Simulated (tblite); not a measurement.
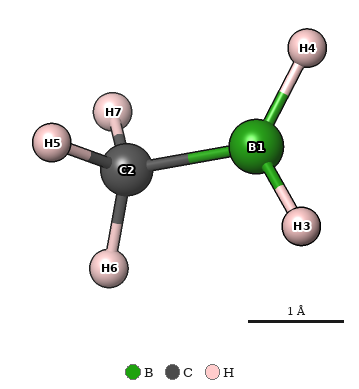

Figure 1. The input geometry (ball-and-stick view, seen at a tilt; atoms are numbered from 1 in the order of the input). Bond lengths as drawn: B–C 1.56 Å, B–H 1.17 Å and C–H 1.09 Å.

**Frequency calculation, with input and output: CH5B**

The run: frequency calculation of CH5B, SMILES BC. Method and program: GFN2-xTB harmonic vibrations, gas phase (tblite 0.8.0).

Input file
```
{"job": {"kind": "ir", "xc": "GFN2-xTB", "basis": "xTB"}, "charge": 0, "multiplicity": 1}
B      0.894107     0.100648    -0.004378
C     -0.658511    -0.089819    -0.028273
H      1.596667    -0.807266     0.222667
H      1.362896     1.159655    -0.171017
H     -1.013194     0.056208     0.994838
H     -0.979621    -1.087169    -0.319360
H     -1.189105     0.636621    -0.639240
```

The first line tells a small driver script what to run in tblite; the rest is the geometry in Å.

Run as:
```bash
OMP_NUM_THREADS=1 python <driver script> task.json out
```

Output
```
mode    cm-1     km/mol
  1      88.4      4.08
  2     607.4      0.05
  3     702.2      0.07
  4     882.1    251.75
  5     985.4     18.63
  6    1031.3     37.54
  7    1207.3     78.82
  8    1376.1     36.55
  9    1471.7      5.38
 10    1494.9      0.82
 11    2634.8     97.67
 12    2664.1    154.51
 13    2974.8     18.46
 14    3034.3     48.13
 15    3034.8     18.61
ZPE 144.686  H(298)-E 157.724  G(298)-E 82.938 kJ/mol  S 250.83 J/(mol K)
```

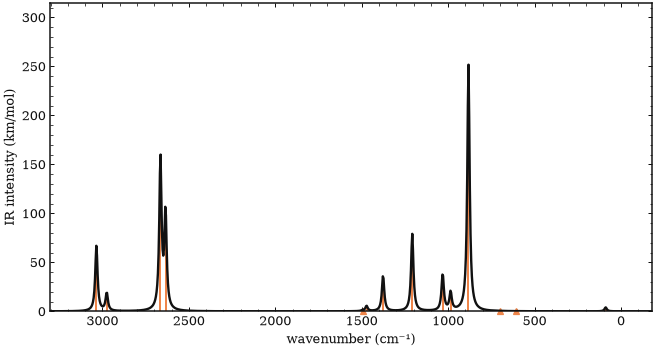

Figure 2. Harmonic infrared spectrum, unscaled: sticks (degenerate modes added up, dark ones marked on the axis) with a Lorentzian envelope of 16 cm⁻¹ full width, scaled to the tallest stick. 15 modes from 88 to 3035 cm⁻¹, none imaginary. The strongest line is at 882 cm⁻¹ (252 km/mol). All modes, in cm⁻¹ (km/mol): 88 (4.1), 607 (0.1), 702 (0.1), 882 (252), 985 (18.6), 1031 (38), 1207 (79), 1376 (37), 1472 (5.4), 1495 (0.8), 2635 (98), 2664 (155), 2975 (18.5), 3034 (48), 3035 (18.6).

Key numbers

| quantity | value |
| --- | --- |
| outcome | converged |
| total energy | −160.6144 eV |
| zero-point energy | 34.5810 kcal/mol |
| hardware | 1 CPU thread, shared host |
| peak memory | 0.19 GiB |

The GFN2-xTB harmonic vibrations run behind this (7 atoms in its input) took 0.08 s on one thread of Arm Neoverse V1. The machine was shared with other jobs, which can slow a run.
